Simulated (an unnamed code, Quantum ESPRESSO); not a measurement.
# 1T-SrI2, 1 layer: biaxial strain by an ASE script, part 2 of 2

How do the band edges of 1T-SrI2, 1 layer move against the vacuum when the sheet is stretched?

Quantum ESPRESSO 7.5; plane-wave DFT, PBE, GBRV ultrasoft pseudopotentials; geometry by the unnamed code with PAW datasets.

So far: Set-up; Geometry from the unnamed code.

### 3. Running the series

Under ESM bc1 levels count from the vacuum, or from the mean of the two vacuum levels where the sheet has a dipole, so band edges at unlike strains can be compared.

Level of this step: plane-wave DFT, PBE, GBRV ultrasoft pseudopotentials (Quantum ESPRESSO 7.5).

Contents of run.py:

```python
import json
import numpy as np
from ase import Atoms
from ase.calculators.espresso import Espresso, EspressoProfile

profile = EspressoProfile(command='mpirun -n 4 pw.x -nk 4', pseudo_dir='../pseudo')
pseudopotentials = {'I': 'i_pbe_v1.uspp.F.UPF', 'Sr': 'sr_pbe_v1.uspp.F.UPF'}
system = {'ecutwfc': 40, 'ecutrho': 200, 'occupations': 'smearing', 'smearing': 'fd', 'degauss': 0.002}


def calculator(name, kpts, **extra):
    data = dict(control=dict(tprnfor=True, verbosity='high', disk_io='none'),
                system=system | extra,
                electrons=dict(conv_thr=1e-09, mixing_beta=0.4, mixing_mode='plain',
                               electron_maxstep=100))
    return Espresso(profile=profile, directory=name, pseudopotentials=pseudopotentials, kpts=kpts, input_data=data)


def centre(atoms):
    z = atoms.positions[:, 2]
    atoms.positions[:, 2] -= (z.max() + z.min()) / 2  # ESM wants the slab about z = 0
    return atoms

sheet = Atoms(
    ['I', 'Sr', 'I'],
    scaled_positions=[
        [0.6666666667, 0.3333333333, 0.4054064452],
        [0.0000000000, 0.0000000000, 0.5000000349],
        [0.3333333333, 0.6666666667, 0.5945935199]],
    cell=[
        [4.833375517934, 0.000000000000, 0.000000000000],
        [-2.416687758967, 4.185825984560, 0.000000000000],
        [0.000000000000, 0.000000000000, 18.912362211700]],
    pbc=True)

rows = []
for strain in [-0.03, -0.015, 0.0, 0.015, 0.03]:
    atoms = sheet.copy()
    atoms.set_cell(sheet.cell.array * [[1 + strain], [1 + strain], [1]], scale_atoms=True)
    atoms = centre(atoms)
    atoms.calc = calculator(f's{strain:+.3f}', (12, 12, 1), assume_isolated='esm', esm_bc='bc1', nbnd=16)
    energy = atoms.get_potential_energy()
    levels = np.array([atoms.calc.get_eigenvalues(kpt=i) for i in range(len(atoms.calc.get_ibz_k_points()))])
    top, bottom = levels[:, 11].max(), levels[:, 12].min()
    direct = (levels[:, 12] - levels[:, 11]).min()
    rows.append([strain, energy, top, bottom, direct])
    print(f'strain {strain:+.3f}: E = {energy:.5f} eV, valence top {top:.3f}, conduction bottom {bottom:.3f}, '
          f'gap {bottom - top:.3f}, least direct gap {direct:.3f} eV')

x, energy, top, bottom, direct = np.array(rows).T
area = np.linalg.norm(np.cross(*sheet.cell[:2]))
stiffness = np.polyfit(x, energy, 2)[0] / area * 16.0218  # C11 + C12, heights clamped
print(f'valence and conduction edges move by {np.polyfit(x, top, 1)[0]:.2f} and {np.polyfit(x, bottom, 1)[0]:.2f} eV per unit biaxial strain')
print(f'C11 + C12 with clamped heights: {stiffness:.1f} N/m')
json.dump(dict(rows=rows, stiffness=stiffness), open('result.json', 'w'))
```

On the command line:

```bash
> OMP_NUM_THREADS=1 python run.py
```

Log:

```text
strain -0.030: E = -2745.97478 eV, valence top -6.835, conduction bottom -2.616, gap 4.219, least direct gap 4.620 eV
strain -0.015: E = -2746.00466 eV, valence top -6.872, conduction bottom -2.583, gap 4.289, least direct gap 4.604 eV
strain +0.000: E = -2746.01435 eV, valence top -6.902, conduction bottom -2.555, gap 4.347, least direct gap 4.531 eV
strain +0.015: E = -2746.00586 eV, valence top -6.904, conduction bottom -2.533, gap 4.372, least direct gap 4.457 eV
strain +0.030: E = -2745.98118 eV, valence top -6.891, conduction bottom -2.564, gap 4.328, least direct gap 4.382 eV
valence and conduction edges move by -0.97 and 1.03 eV per unit biaxial strain
C11 + C12 with clamped heights: 32.0 N/m
```

The input that ASE wrote for the first run, and its log:

```
&CONTROL
   verbosity        = 'high'
   tprnfor          = .true.
   disk_io          = 'none'
   pseudo_dir       = '../pseudo'
/
&SYSTEM
   nbnd             = 16
   ecutwfc          = 40
   ecutrho          = 200
   occupations      = 'smearing'
   degauss          = 0.002
   smearing         = 'fd'
   assume_isolated  = 'esm'
   esm_bc           = 'bc1'
   ntyp             = 2
   nat              = 3
   ibrav            = 0
/
&ELECTRONS
   electron_maxstep = 100
   conv_thr         = 1e-09
   mixing_mode      = 'plain'
   mixing_beta      = 0.4
/
&IONS
/
&CELL
/
&FCP
/
&RISM
/
ATOMIC_SPECIES
I 126.90447 i_pbe_v1.uspp.F.UPF
Sr 87.62 sr_pbe_v1.uspp.F.UPF

K_POINTS automatic
12 12 1  0 0 0

CELL_PARAMETERS angstrom
4.68837425239598 0.00000000000000 0.00000000000000
-2.34418712619799 4.06025120502320 0.00000000000000
0.00000000000000 0.00000000000000 18.91236221170000

ATOMIC_POSITIONS angstrom
I 2.3441871264 1.3534170682 -1.7889872412  
Sr 0.0000000000 0.0000000000 0.0000009901  
I -0.0000000002 2.7068341368 1.7889872412
```

```text
Program PWSCF v.7.5 starts
[citation notice left out]

     Parallel version (MPI & OpenMP), running on       4 processor cores
     Number of MPI processes:                 4
     Threads/MPI process:                     1

     MPI processes distributed on     1 nodes
[... 1 line left out ...]

Warning: card &CELL ignored
Warning: card &FCP ignored
Warning: card &RISM ignored

     Current dimensions of program PWSCF are:
     Max number of different atomic species (ntypx) = 10
     Max number of k-points (npk) =  40000
     Max angular momentum in pseudopotentials (lmaxx) =  4
     Message from routine setup:
     using ibrav=0 with symmetry is DISCOURAGED, use correct ibrav instead

     K-points division:     npool     =       4
     Subspace diagonalization in iterative solution of the eigenvalue problem:
     a serial algorithm will be used

     G-vector sticks info
     --------------------
     sticks:   dense  smooth     PW     G-vecs:    dense   smooth      PW
     Sum        1069     859    253               115949    82997   12965

     Using Slab Decomposition

     bravais-lattice index     =            0
     lattice parameter (alat)  =       8.8597  a.u.
     unit-cell volume          =    2429.5036 (a.u.)^3
     number of atoms/cell      =            3
     number of atomic types    =            2
     number of electrons       =        24.00
     number of Kohn-Sham states=           16
     kinetic-energy cutoff     =      40.0000  Ry
     charge density cutoff     =     200.0000  Ry
     scf convergence threshold =      1.0E-09
     mixing beta               =       0.4000
     number of iterations used =            8  plain     mixing
     Exchange-correlation= SLA  PW   PBE  PBE
                           (   1   4   3   4   0   0   0)

     Effective Screening Medium Method
     =================================
     Boundary Conditions: Vacuum-Slab-Vacuum
     total charge in unit cell        =   0.0000
     grid points for fit at edges     =        4

[... 10 lines left out ...]
     PseudoPot. # 1 for I  read from file:
     ../pseudo/i_pbe_v1.uspp.F.UPF
     Pseudo is Ultrasoft + core correction, Zval =  7.0
     Generated by new atomic code, or converted to UPF format
     Using radial grid of  893 points,  6 beta functions with:
                l(1) =   0
                l(2) =   0
                l(3) =   1
                l(4) =   1
                l(5) =   2
                l(6) =   2
     Q(r) pseudized with  8 coefficients,  rinner =    1.500   1.500   1.500
                                                       1.500   1.500

     PseudoPot. # 2 for Sr read from file:
     ../pseudo/sr_pbe_v1.uspp.F.UPF
     Pseudo is Ultrasoft + core correction, Zval = 10.0
     Generated by new atomic code, or converted to UPF format
     Using radial grid of  883 points,  6 beta functions with:
                l(1) =   0
                l(2) =   0
[... 693 lines left out ...]

     End of self-consistent calculation

          k = 0.0000 0.0000 0.0000 ( 10337 PWs)   bands (ev):

   -40.4386 -22.5388 -22.4453 -22.4453 -17.6824 -17.3418  -8.4424  -7.5245
    -7.5245  -7.0565  -6.8345  -6.8345  -2.1586  -1.6721  -1.6721  -1.3539

     occupation numbers
     1.0000   1.0000   1.0000   1.0000   1.0000   1.0000   1.0000   1.0000
     1.0000   1.0000   1.0000   1.0000   0.0000   0.0000   0.0000   0.0000

[... 108 lines left out ...]

     the Fermi energy is    -4.7373 ev

!    total energy              =    -201.82544157 Ry
     estimated scf accuracy    <          4.6E-10 Ry
     smearing contrib. (-TS)   =       0.00000000 Ry
     internal energy E=F+TS    =    -201.82544157 Ry

     The total energy is F=E-TS. E is the sum of the following terms:
     one-electron contribution =     324.49787144 Ry
     hartree contribution      =    -162.85927705 Ry
     xc contribution           =    -115.17328035 Ry
     ewald contribution        =    -248.29075561 Ry

     convergence has been achieved in  34 iterations

     negative rho (up, down):  6.478E-02 0.000E+00

     Forces acting on atoms (cartesian axes, Ry/au):

     atom    1 type  1   force =     0.00000000    0.00000000   -0.00966479
     atom    2 type  2   force =    -0.00000000   -0.00000000    0.00000000
     atom    3 type  1   force =     0.00000000    0.00000000    0.00966479
     The non-local contrib.  to forces
     atom    1 type  1   force =    -0.00000000   -0.00000000    0.07585318
     atom    2 type  2   force =     0.00000000   -0.00000000    0.00000000
     atom    3 type  1   force =     0.00000000    0.00000000   -0.07585318
     The ionic contribution  to forces
     atom    1 type  1   force =    -0.00000000    0.00000000  -19.91626849
     atom    2 type  2   force =     0.00000000   -0.00000000    0.00000522
     atom    3 type  1   force =     0.00000000   -0.00000000   19.91626326
     The local contribution  to forces
     atom    1 type  1   force =    -0.00000000    0.00000000   19.84143416
     atom    2 type  2   force =     0.00000000    0.00000000   -0.00006389
     atom    3 type  1   force =     0.00000000   -0.00000000  -19.84143379
     The core correction contribution to forces
     atom    1 type  1   force =     0.00000000   -0.00000000   -0.01065257
     atom    2 type  2   force =    -0.00000000   -0.00000000    0.00000396
     atom    3 type  1   force =    -0.00000000    0.00000000    0.01065257
     The Hubbard contrib.    to forces
     atom    1 type  1   force =     0.00000000    0.00000000    0.00000000
     atom    2 type  2   force =     0.00000000    0.00000000    0.00000000
     atom    3 type  1   force =     0.00000000    0.00000000    0.00000000
     The SCF correction term to forces
     atom    1 type  1   force =     0.00000000    0.00000000   -0.00003350
     atom    2 type  2   force =    -0.00000000   -0.00000000   -0.00000000
     atom    3 type  1   force =    -0.00000000   -0.00000000    0.00003350

     Total force =     0.013668     Total SCF correction =     0.000047
     Message from routine punch:
     Nothing written, as per user request (disk_io='none')

[... 1 line left out ...]

[... 1 line left out ...]

[... 1 line left out ...]

[... 3 lines left out ...]

[... 1 line left out ...]

[... 2 lines left out ...]

[... 1 line left out ...]

[... 1 line left out ...]

=------------------------------------------------------------------------------=
   JOB DONE.
=------------------------------------------------------------------------------=
```

Read from the output:

```
biaxial stiffness : 32.00 N/m
```

The band edge from the vacuum level by biaxial strain:

| biaxial strain (%) | valence top (eV) | conduction bottom (eV) |
| --- | --- | --- |
| -3.00 | -6.83 | -2.62 |
| -1.50 | -6.87 | -2.58 |
| 0.00 | -6.90 | -2.56 |
| 1.50 | -6.90 | -2.53 |
| 3.00 | -6.89 | -2.56 |

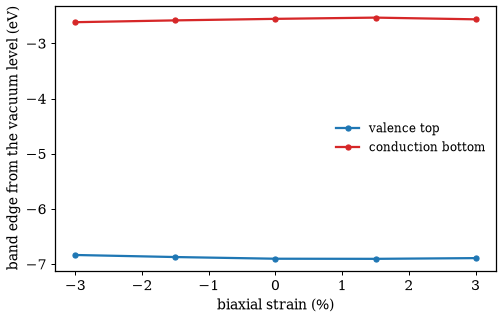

Band edge from the vacuum level, plotted against biaxial strain.

Gap against biaxial strain:

| biaxial strain (%) | on the mesh (eV) | least direct (eV) |
| --- | --- | --- |
| -3.00 | 4.22 | 4.62 |
| -1.50 | 4.29 | 4.60 |
| 0.00 | 4.35 | 4.53 |
| 1.50 | 4.37 | 4.46 |
| 3.00 | 4.33 | 4.38 |

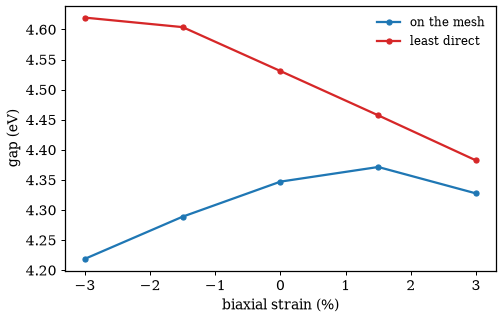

Gap against biaxial strain.

Energy over the lowest against biaxial strain:

| biaxial strain (%) | energy over the lowest (meV) |
| --- | --- |
| -3.00 | 39.6 |
| -1.50 | 9.69 |
| 0.00 | 0 |
| 1.50 | 8.49 |
| 3.00 | 33.2 |

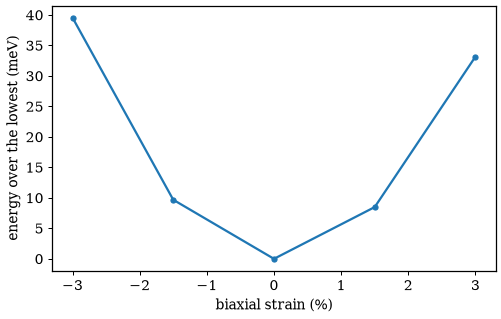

Energy over the lowest, plotted against biaxial strain.

### 4. The script: vdW-DF-cx, GBRV ultrasoft

Level of this step: plane-wave DFT, vdW-DF-cx, GBRV ultrasoft pseudopotentials made under PBE (Quantum ESPRESSO 7.5). input_dft overrides the functional of the files.

run.py is the input of step 3 with these lines changed:

```diff
@@ -7,3 +7,3 @@
 pseudopotentials = {'I': 'i_pbe_v1.uspp.F.UPF', 'Sr': 'sr_pbe_v1.uspp.F.UPF'}
-system = {'ecutwfc': 40, 'ecutrho': 200, 'occupations': 'smearing', 'smearing': 'fd', 'degauss': 0.002}
+system = {'ecutwfc': 40, 'ecutrho': 200, 'input_dft': 'vdw-df-cx', 'occupations': 'smearing', 'smearing': 'fd', 'degauss': 0.002}
```

On the command line:

```bash
> OMP_NUM_THREADS=1 python run.py
```

Log:

```text
strain -0.030: E = -2736.80734 eV, valence top -6.923, conduction bottom -2.663, gap 4.261, least direct gap 4.648 eV
strain -0.015: E = -2736.81208 eV, valence top -6.958, conduction bottom -2.621, gap 4.337, least direct gap 4.594 eV
strain +0.000: E = -2736.79813 eV, valence top -6.987, conduction bottom -2.585, gap 4.402, least direct gap 4.535 eV
strain +0.015: E = -2736.76740 eV, valence top -6.985, conduction bottom -2.553, gap 4.432, least direct gap 4.477 eV
strain +0.030: E = -2736.72204 eV, valence top -6.971, conduction bottom -2.613, gap 4.358, least direct gap 4.414 eV
valence and conduction edges move by -0.81 and 1.12 eV per unit biaxial strain
C11 + C12 with clamped heights: 29.4 N/m
```

Numbers from this step:

```
biaxial stiffness : 29.41 N/m
```

Band edge from the vacuum level against biaxial strain:

| biaxial strain (%) | valence top (eV) | conduction bottom (eV) |
| --- | --- | --- |
| -3.00 | -6.92 | -2.66 |
| -1.50 | -6.96 | -2.62 |
| 0.00 | -6.99 | -2.58 |
| 1.50 | -6.99 | -2.55 |
| 3.00 | -6.97 | -2.61 |

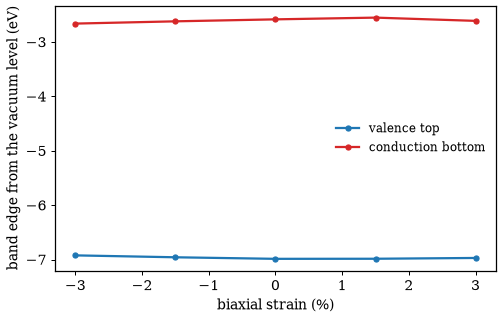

Band edge from the vacuum level against biaxial strain.

Table of gap by biaxial strain:

| biaxial strain (%) | on the mesh (eV) | least direct (eV) |
| --- | --- | --- |
| -3.00 | 4.26 | 4.65 |
| -1.50 | 4.34 | 4.59 |
| 0.00 | 4.40 | 4.54 |
| 1.50 | 4.43 | 4.48 |
| 3.00 | 4.36 | 4.41 |

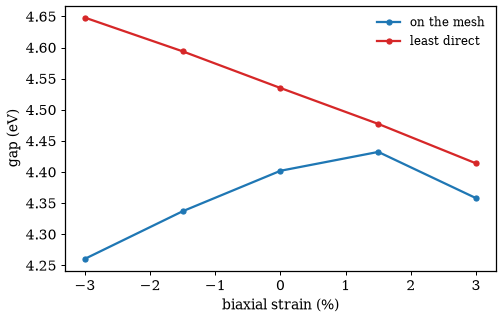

Gap against biaxial strain.

Energy over the lowest against biaxial strain:

| biaxial strain (%) | energy over the lowest (meV) |
| --- | --- |
| -3.00 | 4.74 |
| -1.50 | 0 |
| 0.00 | 13.9 |
| 1.50 | 44.7 |
| 3.00 | 90.0 |

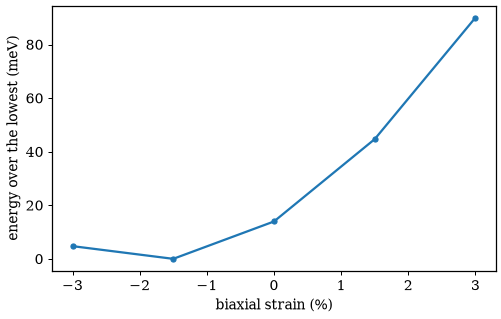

Energy over the lowest, plotted against biaxial strain.

### 5. Worked from the printed numbers

Under equal strain ε in the plane, E = A (C11 + C12) ε². From the points at ±1.5 %: d²E/dε² = (9.69 + 8.49 − 2 × 0.00) meV / 0.015² = 81 eV, and 81/(2 × 20.232 Å²) × 16.02 = 32 N/m.

### 6. Outcome

- C11 + C12, heights clamped, PBE, GBRV ultrasoft: 32 N/m
- gap on the mesh at zero strain, PBE, GBRV ultrasoft: 4.35 eV
- valence top below the vacuum at zero strain, PBE, GBRV ultrasoft: 6.90 eV
- shift of the valence top per unit biaxial strain, PBE, GBRV ultrasoft: -1.0 eV
- C11 + C12, heights clamped, vdW-DF-cx, GBRV ultrasoft (made under PBE): 29 N/m
- gap on the mesh at zero strain, vdW-DF-cx, GBRV ultrasoft (made under PBE): 4.40 eV
- valence top below the vacuum at zero strain, vdW-DF-cx, GBRV ultrasoft (made under PBE): 6.99 eV
- shift of the valence top per unit biaxial strain, vdW-DF-cx, GBRV ultrasoft (made under PBE): -0.8 eV

In words: The sheet's biaxial stiffness comes to 32 N/m and its gap at zero strain to 4.35 eV (PBE, GBRV ultrasoft). From −3 % to +3 % the gap on the mesh goes from 4.22 to 4.33 eV, through a peak of 4.37 eV; it is indirect at every strain. The conduction bottom bends along the series, so the script's straight-line slope describes it poorly. Heights are clamped under strain, which makes a sheet with several atomic planes too stiff. Zero strain is the PBE cell; under vdW-DF-cx the energy is lowest near -1.9 %, so its stiffness is taken away from its own minimum. In a sheet with a wide gap the lowest empty state can be a nearly free one in the vacuum, which hardly feels the strain. Semilocal gaps are too small. Spin-orbit coupling is left out; depending on the atoms that carry the levels of interest, it can split and shift them by tens to hundreds of meV.

[Logs are printed without paths, hosts, clocks, repeated set-up lines and the standing remarks that a program may print on its own settings, such as how far it seeks lower states.]

[Hosts, paths, dates, database ids (printed as entryN), source tags and the programs' standing remarks are cut or masked in the printed files.]

[Maps of the electrostatic potential energy from the unnamed code leave out the sawtooth potential of an applied field or a dipole correction, so their vacuum need not be flat; planar profiles and work functions include it.]
